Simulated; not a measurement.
# CH$_{2}$BClO···H$_{2}$: what the fields show

Input

```
crystal:
  periodic: [false, false, false]
  atoms:
    - {symbol: B, position_ang: [-0.909596, 0.255113, 0.936298]}
    - {symbol: H, position_ang: [2.179677, -0.763920, -0.328497]}
    - {symbol: O, position_ang: [-0.364798, -0.822150, 0.387936]}
    - {symbol: C, position_ang: [-0.804740, 0.273904, -0.562433]}
    - {symbol: H, position_ang: [2.779701, -0.461027, -0.655019]}
    - {symbol: Cl, position_ang: [-1.293989, 0.828163, 2.506809]}
    - {symbol: H, position_ang: [-1.620268, -0.041462, -1.206183]}
    - {symbol: H, position_ang: [0.033913, 0.731379, -1.079012]}
basis:
  gaussian: {orbitals: def2-TZVPP}
hamiltonian: {xc: pbe0, dispersion: d4}
output: {orbitals: {seedname: orbitals}}
```

Launched as:

```sh
dft run in.yaml --threads 2 --pin off --events-out ev --progress --plain --max-ram 4352MiB
```

The product side of a reaction path; geometry: PBE0-D4/def2-TZVP.

Method: RKS PBE0-D4/def2-TZVPP.

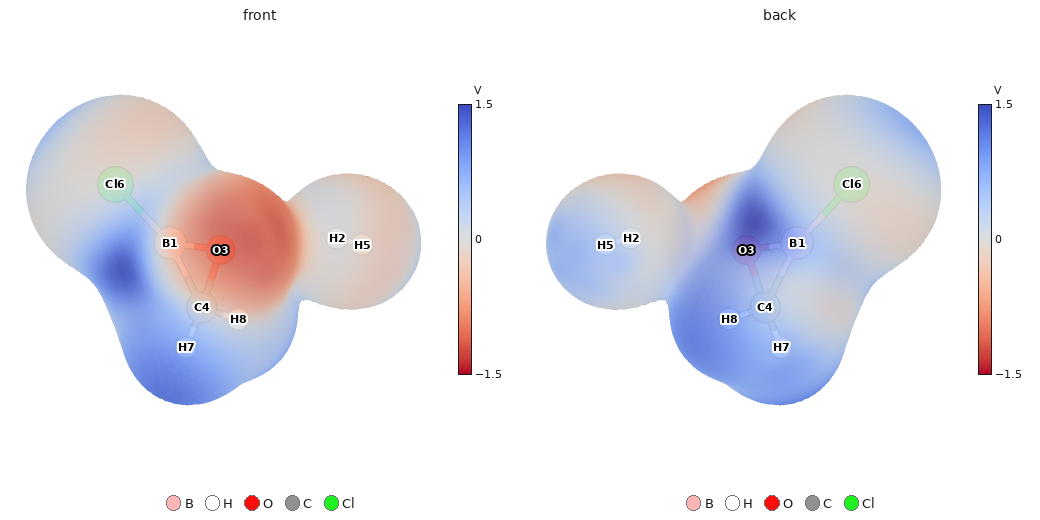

Figure 1. The molecular electrostatic potential painted on the density surface at 0.002 e/bohr³, seen from the front and from behind; red is negative and blue positive.

### Where is the surface potential most negative and most positive?

The most negative region (about −1.1 V, or −25 kcal/mol for a unit charge) lies over O3, the most positive (about +1.4 V, or +32 kcal/mol for a unit charge) over B1. Cl6 shows a σ-hole: about +0.6 V, or +14 kcal/mol for a unit charge at the tip opposite its bond, against about −0.1 V on its flanks. O3 is a likely acceptor of a hydrogen bond.

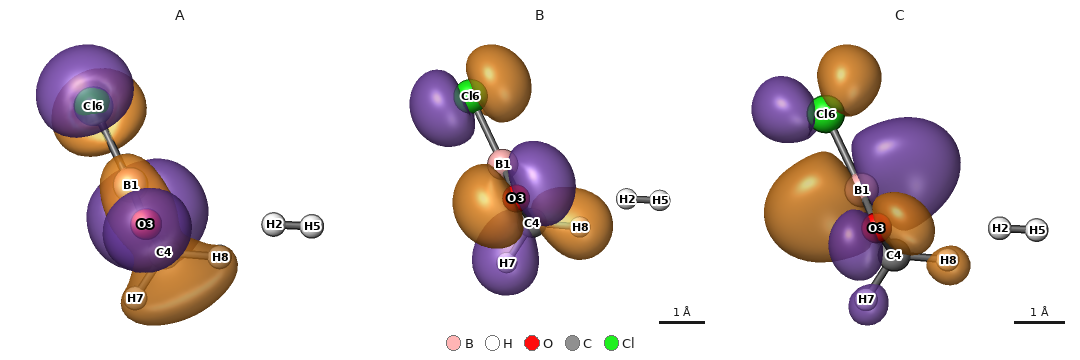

Figure 2. Three frontier orbitals at ±0.1 Å⁻³ᐟ² (orange and purple are the two phases), in no order.

### Order the three orbitals by energy and name them.

B is the HOMO−1 (−9.33 eV). By Hirshfeld shares it lies mainly on O3 (about 50 %), Cl6 (about 20 %), C4 (about 10 %), B1 (about 5 %), H8 (about 5 %) and H7 (about 5 %). A is the HOMO (−8.43 eV). It lies mainly on C4 (about 30 %), Cl6 (about 25 %), O3 (about 20 %) and B1 (about 15 %). C is the LUMO (−0.26 eV). It lies mainly on B1 (about 50 %), Cl6 (about 20 %) and O3 (about 15 %).

### What is the HOMO–LUMO gap?

8.17 eV between the orbital energies.

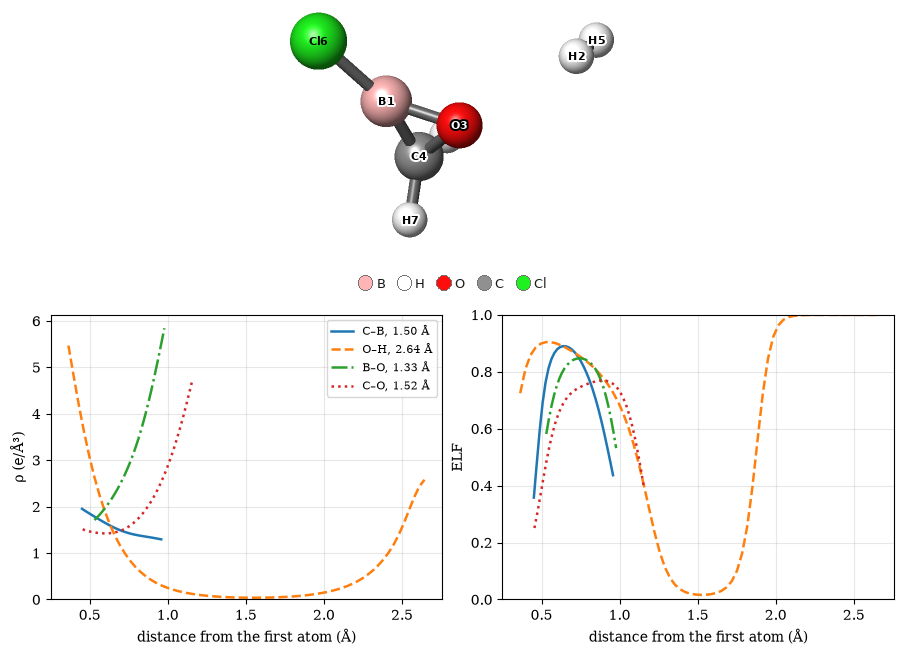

Figure 3. Electron density and electron localisation function along straight lines between neighbouring atoms. The curves leave out the atomic cores. The structure is drawn too.

### What can be read from the curves?

C–B (1.50 Å): the density is about 1.4 e/Å³ at the midpoint; the ELF peaks at about 0.90 between the atoms (a covalent bond).
O3···H2 (2.64 Å): the density falls to about 0.04 e/Å³ on the way; the ELF dips to about 0 between them (a non-bonded, intermolecular contact).
B–O (1.33 Å): the density is about 2.3 e/Å³ at the midpoint; the ELF peaks at about 0.85 between the atoms, as expected for a polar covalent bond.
C–O (1.52 Å): ρ at the midpoint is about 1.6 e/Å³, with its minimum of 1.4 e/Å³ about 0.6 Å from C; the ELF peaks at about 0.75 between the atoms; a polar covalent bond.

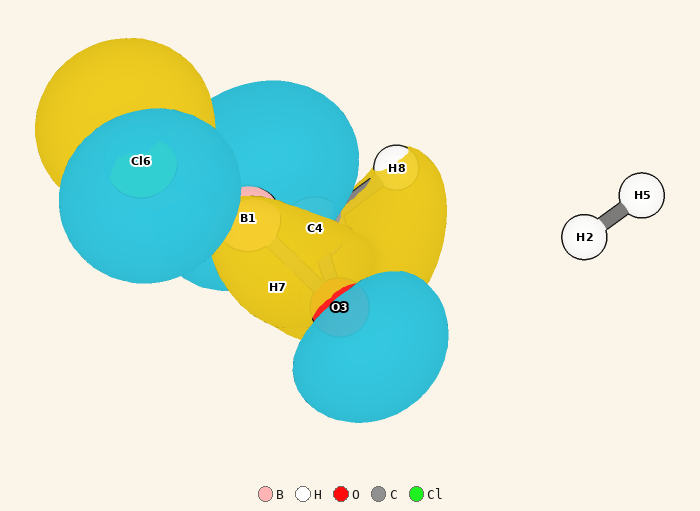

Figure 4. The HOMO at ±0.1 Å⁻³ᐟ² (yellow and cyan are the two phases), seen from one side.

### Describe this orbital and give its energy.

It lies mainly on C4 (about 30 %), Cl6 (about 25 %), O3 (about 20 %) and B1 (about 15 %). Its energy is −8.43 eV.

Cost: the PBE0-D4/def2-TZVPP run behind this (8 atoms in its input) took 2.1 s on 2 threads of Arm Neoverse V2. The host was shared with other jobs. The program was a development build.
